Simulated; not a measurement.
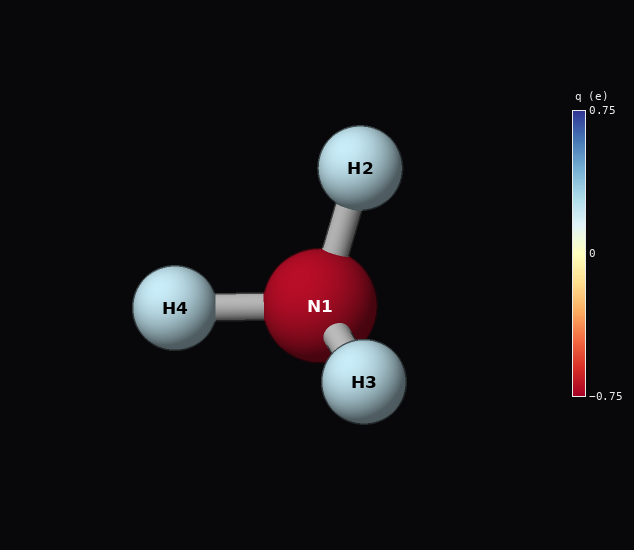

Atoms are coloured by their Mulliken charges. The computed structure is the end point of a PBE0-D4/def2-TZVP optimisation. Level of theory: RKS PBE0-D4/def2-TZVP.

Give the Mulliken charges atom by atom.

```tsv
atom	value (e)
N1	−0.70
H2	0.23
H3	0.23
H4	0.23
```

Mulliken values depend strongly on the basis set and can even reverse the polarity of a bond.

Time and hardware: the PBE0-D4/def2-TZVP vibrational analysis behind this (4 atoms in its input) took 1.2 s on 4 threads of Arm Neoverse V2. The host was shared, and the program was a development build.
